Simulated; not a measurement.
A series of calculations on C₂H₄BClO

### Relaxation

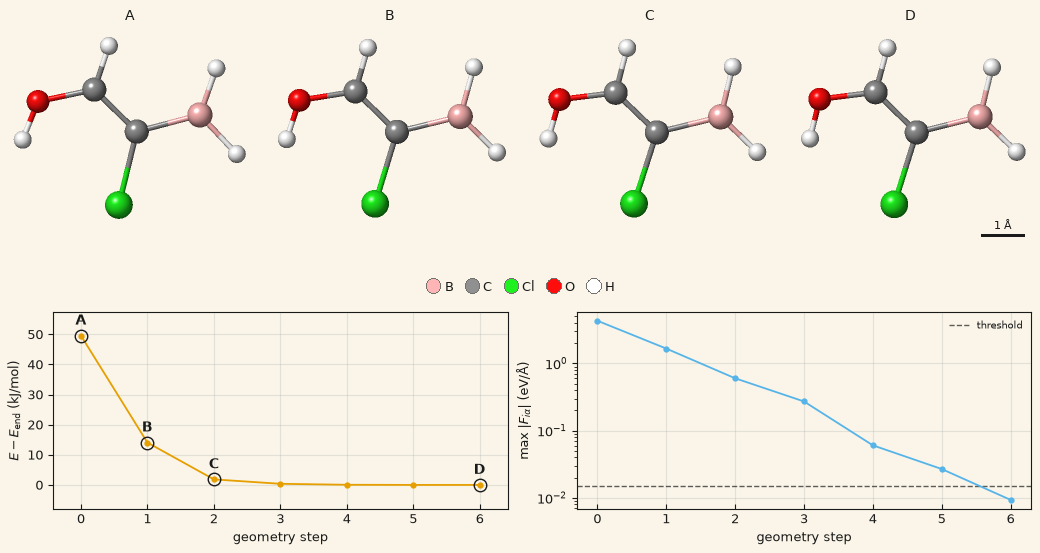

Frames of a relaxation of C₂H₄BClO, marked on the history of the run. Style: ball-and-stick. Shown face on.

The run was meant to prepare an end point of a later path (torsion) calculation, from a guessed geometry; whether the relaxed structure still is that end point isn't judged here.

Computed with an electronic-structure code, RHF/6-31G*.

Input file:
```yaml
crystal:
  periodic: [false, false, false]
  atoms:
    - { symbol: B, position_ang: [-1.4437, 0.347, 0.6312] }
    - { symbol: C, position_ang: [-0.2187, 0.158, -0.2577] }
    - { symbol: Cl, position_ang: [-0.2913, 0.7255, -1.9358] }
    - { symbol: C, position_ang: [0.9356, -0.4345, 0.2571] }
    - { symbol: O, position_ang: [2.0247, -0.681, -0.497] }
    - { symbol: H, position_ang: [-2.4387, 0.943, 0.1557] }
    - { symbol: H, position_ang: [-1.497, 0.0379, 1.75] }
    - { symbol: H, position_ang: [0.8898, -0.7617, 1.2852] }
    - { symbol: H, position_ang: [2.1277, -0.3805, -1.4058] }
basis:
  gaussian: { orbitals: "6-31G*" }
hamiltonian:
  xc: hf
relax:
  f_tol: 0.015
  max_steps: 40
```

Run as
```bash
dft run input.yaml --threads 1 --pin off --max-ram 2048MiB --backend cpu --events-out ev --progress --plain --runs-dir out
```

**Describe the path.**

Over 6 geometry steps the energy falls by 49.6 kJ/mol. Largest force component: 4.3 eV/Å at the start, 0.0093 eV/Å at the end. The atom that moves furthest after the best rigid fit is H9 (0.17 Å). Largest moves by element: H 0.17 Å, Cl 0.11 Å, O 0.08 Å, C 0.07 Å, B 0.05 Å. Among the contacts that change: B1–H6 1.254 → 1.186 Å, C2–C4 1.396 → 1.341 Å, C4–O5 1.347 → 1.316 Å, B1–H7 1.162 → 1.191 Å. Bond angles that change, for instance: C4–O5–H9 123.9° → 111.1°, O5–C4–H8 120.8° → 112.2°, C2–B1–H7 124.4° → 117.8°. Cost: 17 s on 1 thread of Intel(R) Xeon(R) Platinum 8488C (Sapphire Rapids) (shared host), peak memory 0.17 GiB. From step 0 to 1: C4 moves most (0.11 Å), energy −35.5 kJ/mol. From step 1 to 2: C4 moves most (0.08 Å), energy −12.2 kJ/mol. From step 2 to 6: H9 moves most (0.04 Å), energy −1.85 kJ/mol.

### Relaxation

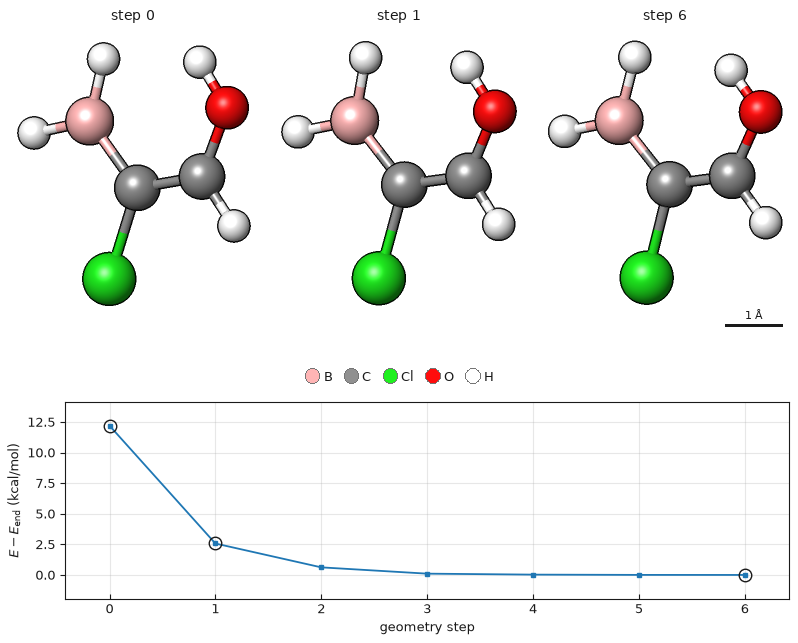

Frames of a relaxation of C2H4BClO, marked on the history of the run. Style: ball-and-stick. Shown from a free direction.

The run was meant to prepare an end point of a later path (torsion) calculation, from a guessed geometry; whether the relaxed structure still is that end point isn't judged here.

These are results of RHF/6-31G*, not measurements.

Input file:
```yaml
crystal:
  periodic: [false, false, false]
  atoms:
    - { symbol: B, position_ang: [-1.4437, 0.347, 0.6312] }
    - { symbol: C, position_ang: [-0.2187, 0.158, -0.2577] }
    - { symbol: Cl, position_ang: [-0.2913, 0.7255, -1.9358] }
    - { symbol: C, position_ang: [0.9356, -0.4345, 0.2571] }
    - { symbol: O, position_ang: [1.04908, -0.80528, 1.54753] }
    - { symbol: H, position_ang: [-2.4387, 0.943, 0.1557] }
    - { symbol: H, position_ang: [-1.497, 0.0379, 1.75] }
    - { symbol: H, position_ang: [1.77554, -0.51493, -0.41682] }
    - { symbol: H, position_ang: [0.32167, -0.78528, 2.17786] }
basis:
  gaussian: { orbitals: "6-31G*" }
hamiltonian:
  xc: hf
relax:
  f_tol: 0.015
  max_steps: 40
```

Command:
```bash
dft run input.yaml --threads 1 --pin off --max-ram 2048MiB --backend cpu --events-out ev --progress --plain --runs-dir out
```

Q: Describe the path.

A: H9 moves most after the best rigid fit: 0.15 Å. Largest moves by element: H 0.15 Å, Cl 0.12 Å, O 0.10 Å, B 0.07 Å, C 0.06 Å. Near-neighbour distances that change, for instance: B1–H6 1.254 → 1.184 Å, C2–C4 1.396 → 1.343 Å, B1–H7 1.162 → 1.196 Å, C4–O5 1.347 → 1.321 Å. Bond angles that change, for instance: C4–O5–H9 123.9° → 111.5°, O5–C4–H8 120.8° → 111.2°, Cl3–C2–C4 121.3° → 115.4°. After 6 geometry steps the energy has fallen by 12.2 kcal/mol. The largest force component goes from 3.8 to 0.011 eV/Å. From step 0 to 1: Cl3 moves most (0.12 Å), energy −9.63 kcal/mol. From step 1 to 6: H9 moves most (0.09 Å), energy −2.57 kcal/mol.

```csv
step,"E − E(0), kcal/mol","largest force component, eV/Å"
0,0.00,3.8277
1,-9.63,1.4629
2,-11.58,0.9236
3,-12.10,0.2522
4,-12.18,0.0892
5,-12.20,0.0348
6,-12.20,0.0109
```

### Path

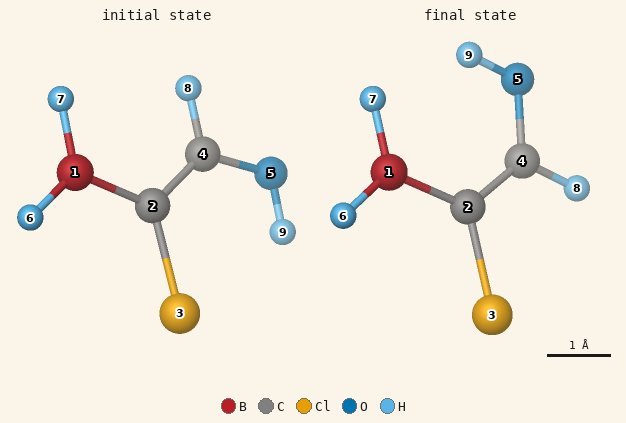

The two relaxed end points of a path for C$_{2}$H$_{4}$BClO. A ball-and-stick model, seen from a free direction.

These are results of an electronic-structure code, RHF/6-31G*, not measurements.

Set-up: 7 movable images; climbing image; force threshold 0.05 eV/Å; iteration limit 60.

Start:
```xyz
9

B    -1.4496    0.3845    0.6051
C    -0.2200    0.1717   -0.2715
Cl   -0.1893    0.6974   -1.9591
C     0.8843   -0.4210    0.2063
O     2.0123   -0.6699   -0.4232
H    -2.4298    0.9103    0.1937
H    -1.3998    0.0031    1.7322
H     0.9058   -0.7546    1.2251
H     1.9745   -0.3678   -1.3256
```

End:
```xyz
9

B    -1.2179    0.3114    0.5451
C    -0.1878    0.2576   -0.5805
Cl   -0.5916    0.9227   -2.1645
C     1.0435   -0.2686   -0.4722
O     1.5735   -0.8226    0.6041
H    -2.2902    0.7898    0.3933
H    -0.9411   -0.1415    1.6169
H     1.7332   -0.2822   -1.2951
H     0.9667   -0.8130    1.3357
```

> Predict the minimum-energy path and its barrier.

Forward barrier 225.1 kJ/mol, backward barrier 204.0 kJ/mol, with image 4 at the top; the reaction energy is +21.1 kJ/mol. The motion is a rotation about the C2–C4 bond by about 180°. No bond forms or breaks between the ends. Among the angles between lasting bonds that change up to the highest image: Cl3–C2–C4 117.2° → 107.6°, B1–C2–Cl3 121.4° → 129.2°. The band is converged.

Energies of the converged images:

```csv
image,path (Å),E (kJ/mol)
0,0.00,0.0
1,0.70,14.9
2,1.40,63.1
3,2.10,153.3
4,2.81,225.1
5,3.53,164.3
6,4.25,81.8
7,4.97,36.3
8,5.69,21.1
```

The geometry at the top of the path:

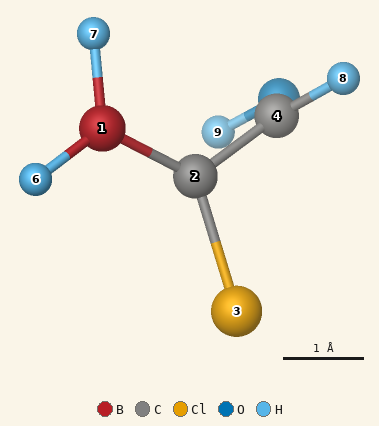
